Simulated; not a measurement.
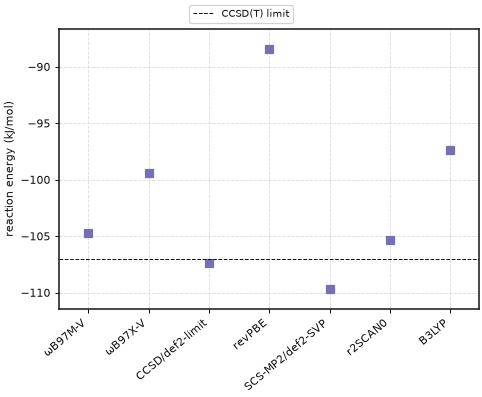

Electronic reaction energy of AlSiNH₅F ([NH2][Al]([F])[SiH3]) + H₂Te ([TeH2]) → AlNH₃TeF ([NH2][Al]([F])[TeH]) + SiH₄ ([SiH4]) (SMILES in brackets) at several levels (functionals in def2-TZVPP unless a basis is named), isolated molecules at PBE0-D4 triple-zeta geometries, minima by their frequencies, no zero-point or thermal terms. The line is frozen-core CCSD(T) at the basis limit (MP2 extrapolated from triple and quadruple zeta, plus CCSD(T) less MP2 in a smaller set). No dispersion term is added to revPBE, r2SCAN0 and B3LYP. The distance of SCS-MP2/def2-SVP to the limit includes basis error. Core potentials past Kr. The limit lies 4.9 kJ/mol from CCSD(T)/def2-TZVPP, so the line itself is uncertain by a part of that.

What do zero-point energy and temperature add?

Answer. Zero-point change 4.5 kJ/mol; at 298.15 K and 1 bar the CCSD(T) limit plus thermal terms gives an enthalpy of reaction of −103.2 and a free energy of −97.0 kJ/mol (harmonic PBE0-D4 modes, ideal gas).

Give the values.

Answer.
```
           level  kJ/mol  less CCSD(T) limit
         ωB97M-V  −104.7                 2.2
         ωB97X-V   −99.4                 7.6
 CCSD/def2-limit  −107.3                −0.4
          revPBE   −88.4                18.6
SCS-MP2/def2-SVP  −109.7                −2.7
         r2SCAN0  −105.3                 1.7
           B3LYP   −97.4                 9.6
   CCSD(T) limit  −107.0                 0.0
```

Note: outer-core shells are correlated without core-valence functions, which makes the correlated values less sure; spin-orbit coupling is left out, and with Te it can shift these values.
